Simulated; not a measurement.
# Run report: WH₂ClOF₃, geometry relaxation (part 1 of 2)

WH₂ClOF₃, computed with RKS PBE0/def2-SVP.

The input holds or restrains some coordinates. It belongs to a series of runs on one base structure; here: pulled along the bonds that form and break, towards end B. Figures and captions count atoms from 1; the log counts them from 0 in places.

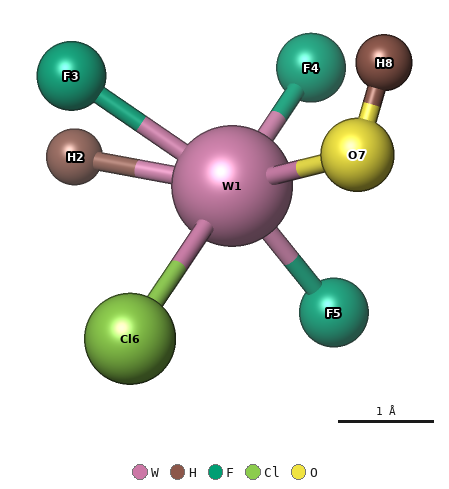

**Figure 1.** The starting structure (ball-and-stick view, seen at a tilt; atoms are numbered from 1 in the order of the input). Sticks mark near contacts. Bond lengths as drawn: Cl–W 2.39 Å, F–W 1.85 to 2.05 Å, H–O 1.01 Å, H–W 1.92 Å and O–W 1.94 Å.

**Input file**
```yaml
crystal:
  periodic: [false, false, false]
  atoms:
    - { symbol: W, position_ang: [0.0, 0.0, 0.0] }
    - { symbol: H, position_ang: [0.8322, 0.0, 1.7303] }
    - { symbol: F, position_ang: [1.8273, 0.0, 0.9293] }
    - { symbol: F, position_ang: [0.0, 1.85, 0.0] }
    - { symbol: F, position_ang: [-1.85, 0.0, 0.0] }
    - { symbol: Cl, position_ang: [0.0, -2.39, 0.0] }
    - { symbol: O, position_ang: [0.0, 0.0, -1.94] }
    - { symbol: H, position_ang: [0.5278, 0.7924, -2.2771] }
basis:
  gaussian: { orbitals: def2-SVP }
hamiltonian:
  xc: pbe0
relax:
  f_tol: 0.15
  max_steps: 25
  restrain:
    - { distance: [1, 2], at: 0.92, k: 30.0 }
    - { distance: [0, 1], at: 2.92, k: 30.0 }
    - { distance: [0, 2], at: 3.05, k: 30.0 }
output:
  orbitals: {}
```

Machine: 4 threads of AMD EPYC (Zen 5), 32 GiB of memory available, shared host.

Command:
```bash
dft run input.yaml --threads 4 --pin off --max-ram 5120MiB --backend cpu --events-out ev --progress --plain --runs-dir out
```

**The program's output**
```
The last accepted step is kept in [file] (removed where the run ends without a failure and the disk answers)
Engine: dft, x86_64-unknown-linux-gnu
Functional definition: PBE0
  parameter a = 0.25
  parameter kappa = 0.804
  parameter beta = 0.06672455060314922
  exchange = (1 - a)*pbe_x(kappa = kappa, mu = beta*pi^2/3) + a*exact_x
  correlation = pbe_c(beta = beta)
1191 factors; integrals over basis functions are off by at most 3.0e-4 eV
mean field evaluation 1: about -24538.5173 eV, gradient 8.3e1 eV
mean field evaluation 2: about -24317.1074 eV, gradient 3.1e2 eV
mean field evaluation 4: about -24550.4705 eV, gradient 3.6e1 eV
mean field evaluation 8: about -24552.8735 eV, gradient 1.8e0 eV
mean field evaluation 16: about -24552.9876 eV, gradient 4.1e-2 eV
mean field evaluation 32: about -24552.9879 eV, gradient 3.7e-5 eV
mean field -24552.98786108 eV, -902.3056612819 hartree, gradient 3.7e-5 eV, S^2 0.000000; 4 other end points of the search recorded, 0 dependent functions left out
the calculation of the forces begins
reference -24552.98791333 eV, -902.3056632020 hartree; 34, 34 occupied and 82, 82 virtual orbitals, 1191 factors
relax step   1: F+E_penalty+E_count = -24552.98786108 eV  Δ(F+E_penalty+E_count) = +0.000e0 eV  max|allowed force component| = 6.043e0 eV/Å  E_restraint = 31.91468571 eV  max|allowed force component, restraints' pulls added| = 4.294e1 eV/Å  Δτ_max = 0.0000 Å  (93 SCF iters, accepted)
  distance H 1 - F 2 = 1.2774 Å
  distance W 0 - H 1 = 1.9200 Å
  distance W 0 - F 2 = 2.0500 Å
these checks for a lower state are left out or cut short: starts, cluster_reference, orbital_swaps, neighbouring_geometries, increment
1191 factors; integrals over basis functions are off by at most 3.9e-4 eV
mean field -24553.06310757 eV, -902.3084265392 hartree, gradient 2.1e-5 eV, S^2 0.000000; 0 other end points of the search recorded, 0 dependent functions left out
[... from here on the field's lines of each further geometry are left out, up to the last ...]
relax step   2: F+E_penalty+E_count = -24553.06310757 eV  Δ(F+E_penalty+E_count) = -7.525e-2 eV  max|allowed force component| = 4.568e0 eV/Å  E_restraint = 17.00147941 eV  max|allowed force component, restraints' pulls added| = 2.757e1 eV/Å  Δτ_max = 0.1966 Å  (66 SCF iters, accepted)
relax step   3: F+E_penalty+E_count = -24553.06665212 eV  Δ(F+E_penalty+E_count) = -3.545e-3 eV  max|allowed force component| = 7.295e0 eV/Å  E_restraint = 6.03741566 eV  max|allowed force component, restraints' pulls added| = 1.487e1 eV/Å  Δτ_max = 0.1949 Å  (61 SCF iters, accepted)
relax step   4: F+E_penalty+E_count = -24554.52053121 eV  Δ(F+E_penalty+E_count) = -1.454e0 eV  max|allowed force component| = 3.935e0 eV/Å  E_restraint = 0.55632444 eV  max|allowed force component, restraints' pulls added| = 5.096e0 eV/Å  Δτ_max = 0.1950 Å  (55 SCF iters, accepted)
relax step   5: F+E_penalty+E_count = -24555.36753593 eV  Δ(F+E_penalty+E_count) = -8.470e-1 eV  max|allowed force component| = 1.688e0 eV/Å  E_restraint = 0.00323949 eV  max|allowed force component, restraints' pulls added| = 1.443e0 eV/Å  Δτ_max = 0.1946 Å  (56 SCF iters, accepted)
relax step   6: F+E_penalty+E_count = -24555.59040564 eV  Δ(F+E_penalty+E_count) = -2.229e-1 eV  max|allowed force component| = 1.525e0 eV/Å  E_restraint = 0.03869056 eV  max|allowed force component, restraints' pulls added| = 1.525e0 eV/Å  Δτ_max = 0.1949 Å  (50 SCF iters, accepted)
relax step   7: F+E_penalty+E_count = -24555.74684203 eV  Δ(F+E_penalty+E_count) = -1.564e-1 eV  max|allowed force component| = 4.877e-1 eV/Å  E_restraint = 0.02541267 eV  max|allowed force component, restraints' pulls added| = 1.098e0 eV/Å  Δτ_max = 0.1924 Å  (50 SCF iters, accepted)
relax step   8: F+E_penalty+E_count = -24555.81203269 eV  Δ(F+E_penalty+E_count) = -6.519e-2 eV  max|allowed force component| = 5.740e-1 eV/Å  E_restraint = 0.01409603 eV  max|allowed force component, restraints' pulls added| = 1.138e0 eV/Å  Δτ_max = 0.1930 Å  (42 SCF iters, accepted)
relax step   9: F+E_penalty+E_count = -24555.89297715 eV  Δ(F+E_penalty+E_count) = -8.094e-2 eV  max|allowed force component| = 4.100e-1 eV/Å  E_restraint = 0.01455817 eV  max|allowed force component, restraints' pulls added| = 9.838e-1 eV/Å  Δτ_max = 0.1952 Å  (46 SCF iters, accepted)
relax step  10: F+E_penalty+E_count = -24555.95201973 eV  Δ(F+E_penalty+E_count) = -5.904e-2 eV  max|allowed force component| = 5.195e-1 eV/Å  E_restraint = 0.00983216 eV  max|allowed force component, restraints' pulls added| = 1.062e0 eV/Å  Δτ_max = 0.1942 Å  (48 SCF iters, accepted)
relax step  11: F+E_penalty+E_count = -24555.90602225 eV  Δ(F+E_penalty+E_count) = +4.600e-2 eV  max|allowed force component| = 2.253e0 eV/Å  E_restraint = 0.00169321 eV  max|allowed force component, restraints' pulls added| = 2.253e0 eV/Å  Δτ_max = 0.1904 Å  (48 SCF iters, rejected (line search))
relax step  12: F+E_penalty+E_count = -24555.98771818 eV  Δ(F+E_penalty+E_count) = -3.570e-2 eV  max|allowed force component| = 1.901e-1 eV/Å  E_restraint = 0.00066694 eV  max|allowed force component, restraints' pulls added| = 1.814e-1 eV/Å  Δτ_max = 0.0950 Å  (43 SCF iters, accepted)
relax step  13: F+E_penalty+E_count = -24556.00897836 eV  Δ(F+E_penalty+E_count) = -2.126e-2 eV  max|allowed force component| = 1.866e-1 eV/Å  E_restraint = 0.00069861 eV  max|allowed force component, restraints' pulls added| = 1.866e-1 eV/Å  Δτ_max = 0.1000 Å  (43 SCF iters, accepted)
relax step  14: F+E_penalty+E_count = -24556.02850725 eV  Δ(F+E_penalty+E_count) = -1.953e-2 eV  max|allowed force component| = 1.868e-1 eV/Å  E_restraint = 0.00084046 eV  max|allowed force component, restraints' pulls added| = 1.868e-1 eV/Å  Δτ_max = 0.1445 Å  (43 SCF iters, accepted)
the calculation of the forces begins
reference -24556.02879009 eV, -902.4174133617 hartree; 34, 34 occupied and 82, 82 virtual orbitals, 1191 factors
relax step  15: F+E_penalty+E_count = -24556.02873996 eV  Δ(F+E_penalty+E_count) = -2.327e-4 eV  max|allowed force component| = 1.590e-1 eV/Å  E_restraint = 0.00063896 eV  max|allowed force component, restraints' pulls added| = 1.168e-1 eV/Å  Δτ_max = 0.0603 Å  (42 SCF iters, accepted)
  distance H 1 - F 2 = 0.9262 Å
  distance W 0 - H 1 = 2.9203 Å
  distance W 0 - F 2 = 3.0520 Å
```

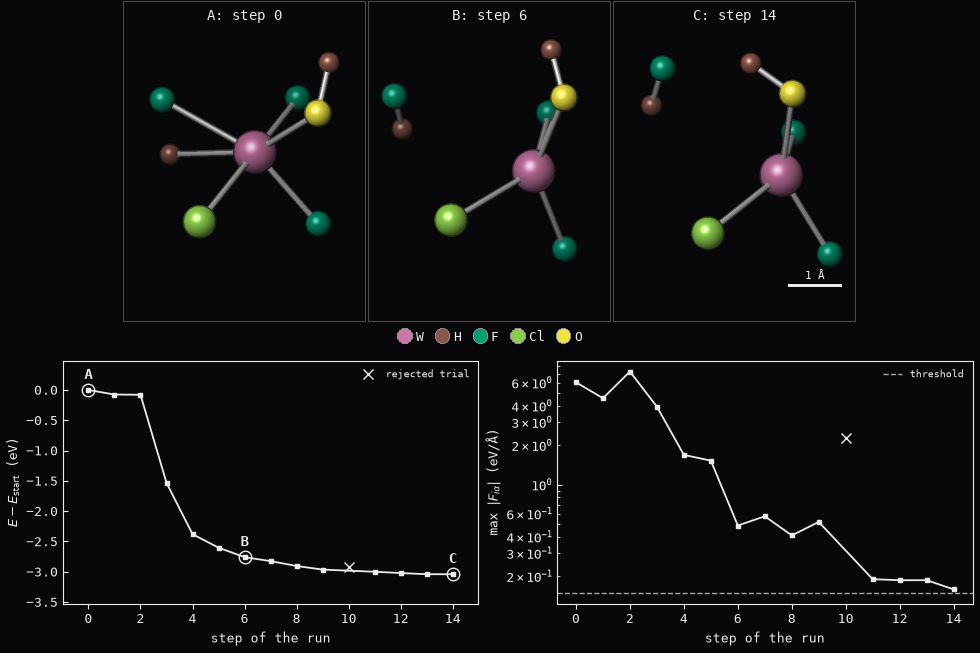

**Figure 2.** Frames of the restrained relaxation (ball-and-stick view, seen at a tilt) above the curves, on which the letters mark them (the first geometry is step 0 here and step 1 in the log).

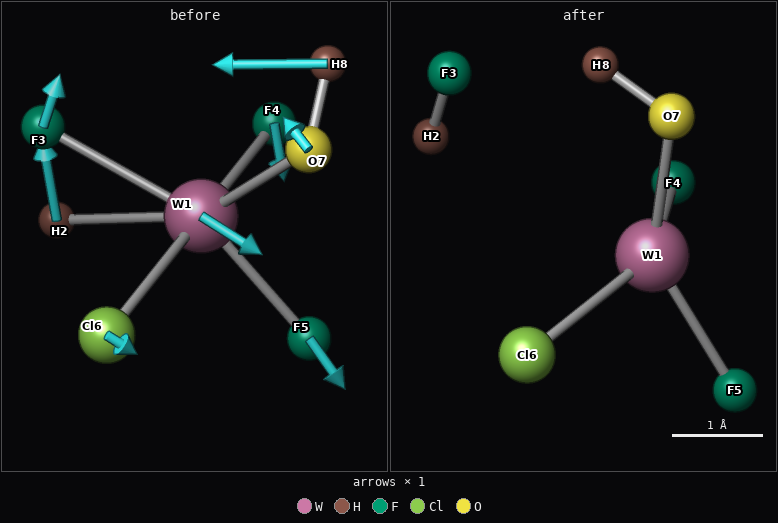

**Figure 3.** Before (left) and after (right) the restrained relaxation, at one scale (ball-and-stick view, seen at a tilt). The teal arrows give the displacements, at true length. The largest move after the best rigid fit is that of H8, 1.30 Å. By element the largest moves are H 1.30 Å, W 0.83 Å, F 0.71 Å, O 0.52 Å, Cl 0.44 Å. Among the contacts that change: W1–F3 2.050 → 3.052 Å, W1–H2 1.920 → 2.920 Å, H2–F3 1.277 → 0.926 Å, W1–Cl6 2.390 → 2.261 Å. New bonds form: H2–F3 (1.28 → 0.93 Å). Bonds break: W1–F3 (2.05 → 3.05 Å), W1–H2 (1.92 → 2.92 Å). Among the angles that change: F5–W1–O7 90.0° → 141.3°, F4–W1–Cl6 180.0° → 147.1°, Cl6–W1–O7 90.0° → 99.0°. The energy falls by 3.041 eV in 14 geometry steps. The largest force component goes from 6 to 0.16 eV/Å. The line search rejected the trial step at point 10 (counted from 0) and went back. (Atoms are counted from 1 in the order of the input.)

```
1191 factors; integrals over basis functions are off by at most 6.9e-4 eV
mean field -24556.02873996 eV, -902.4174115196 hartree, gradient 2.5e-5 eV, S^2 0.000000; 1 other end points of the search recorded, 0 dependent functions left out
the calculation of the forces begins
reference -24556.02879009 eV, -902.4174133617 hartree; 34, 34 occupied and 82, 82 virtual orbitals, 1191 factors
Total energy: -24556.02879009 eV, -902.4174133617 hartree
Atom 0 at    -0.746732    -0.051496    -0.366637 Å, force    -0.034693     0.078575    -0.029237 eV/Å
Atom 1 at     1.678270     0.213743     1.238722 Å, force    -0.100923    -0.008791     0.158959 eV/Å
Atom 2 at     2.169985     0.303053     0.458901 Å, force     0.157838     0.010372    -0.145983 eV/Å
Atom 3 at    -0.618329     1.675959     0.309188 Å, force    -0.009797    -0.016244     0.011614 eV/Å
Atom 4 at    -2.555974    -0.123323    -0.008166 Å, force    -0.004685     0.003045    -0.000614 eV/Å
Atom 5 at    -0.389786    -2.257795    -0.021644 Å, force     0.015076    -0.006992    -0.028621 eV/Å
Atom 6 at     0.440540     0.218798    -1.759622 Å, force     0.094021    -0.102569     0.073491 eV/Å
Atom 7 at     1.359326     0.273461    -1.408242 Å, force    -0.116837     0.042605    -0.039609 eV/Å
Dipole moment:     0.400096    -0.055393     0.237335 e Å
```

**Trajectory as extended XYZ (Å, eV, eV/Å), 15 frames, from step=1 to step=15**
```
8
Properties=species:S:1:pos:R:3:forces:R:3 step=1 energy=-24552.98786
W     0.0000    0.0000    0.0000   -3.1942  -6.0428   0.7218
H     0.8322    0.0000    1.7303   -1.6798   1.4095  -0.0596
F     1.8273    0.0000    0.9293    1.8570  -0.6658  -1.8417
F     0.0000    1.8500    0.0000    0.0893   0.9988  -0.3122
F    -1.8500    0.0000    0.0000    0.6746   0.2471   0.6539
Cl    0.0000   -2.3900    0.0000    0.1658   1.7289   0.5752
O     0.0000    0.0000   -1.9400    3.2292   3.5279   0.6804
H     0.5278    0.7924   -2.2771   -1.1420  -1.2036  -0.4179
8
Properties=species:S:1:pos:R:3:forces:R:3 step=2 energy=-24553.06311
W    -0.1401   -0.0284   -0.1349    1.5078  -4.5677   3.1517
H     0.9234    0.0086    1.8075    1.4684   0.7019  -2.2451
F     1.8891   -0.0046    1.0036   -1.5224  -0.5119   0.6680
F    -0.0012    1.8498   -0.0032    0.0676   0.6021  -0.6320
F    -1.8725    0.0019    0.0019   -3.5541   0.4178   0.5151
Cl    0.0001   -2.3813    0.0027    0.2082   1.1997   0.4015
O     0.0130    0.0146   -1.9537    2.0652   2.4069  -1.2186
H     0.5254    0.7919   -2.2815   -0.2408  -0.2488  -0.6407
```

Time and hardware: the PBE0/def2-SVP relaxation behind this (8 atoms in its input) took 15 s of wall time on 4 threads of AMD EPYC 9R45 (Zen 5). The machine was shared, and the program was a development build.
